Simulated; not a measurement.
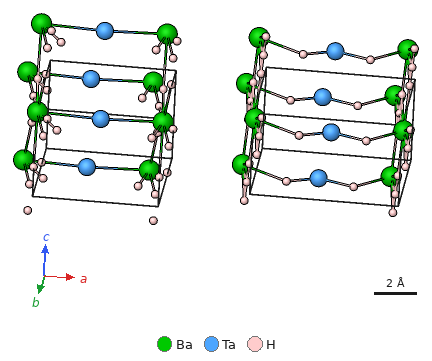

Two geometries of solid BaTaH$_{5}$ (a generated structure, set up in Amm2) (coarse preliminary run), drawn at one scale. One is the start of a relaxation, the other its converged end. A ball-and-stick model of the cell of the calculation, repeated 1 × 2 × 2 with one cell outlined, seen from a free direction.

Computed with DFT PBE, scalar-relativistic, plane waves, PAW. Set-up: plane-wave cutoff 420 eV; k-point mesh 4 × 4 × 4; occupations gaussian; smearing width 0.1 eV; no spin polarisation; cell and atoms relaxed; force threshold 0.04 eV/Å; at most 70 steps.

Q: Which geometry has the lower energy?

A: The right one is the relaxed one. Over 12 accepted moves (13 points after the start) the energy falls by 1191 meV per atom. Largest force component: 7.5 eV/Å at the start, 0.03 eV/Å at the end. The pressure goes from 4.54 to 0.15 GPa. The SCF was repeated once at an unchanged geometry on a basis and grid sized afresh for the cell, which shifted the energy by 2.0 meV per atom at most. The largest moves relative to the cell, 1.09 Å, are those of H atoms. Largest moves by element: H 1.09 Å, Ta 1.06 Å, Ba 0.31 Å. The volume changes by −3.0 %, with a 6.071 → 7.180 Å (+18.3 %), b = c 4.355 → 3.983 Å (−8.5 %), α 107.4° → 110.7°. Some distances before and after: Ba–H 3.879 → 2.456 Å, H–Ta 3.015 → 1.792 Å, Ba–H 3.118 → 2.264 Å, Ba–Ta 3.047 → 3.721 Å. New bonds form, among them: Ba–H (3.88 → 2.46 Å), H–Ta (3.01 → 1.79 Å), H–Ta (3.02 → 1.79 Å). Among the angles between lasting bonds that change: Ba–H–Ba 153.3° → 112.8°. The space group stays Amm2 (No. 38). Cost: 78 s on 1 thread of Intel(R) Xeon(R) Processor @ 2.70GHz, on a shared host, peak memory 0.39 GiB.
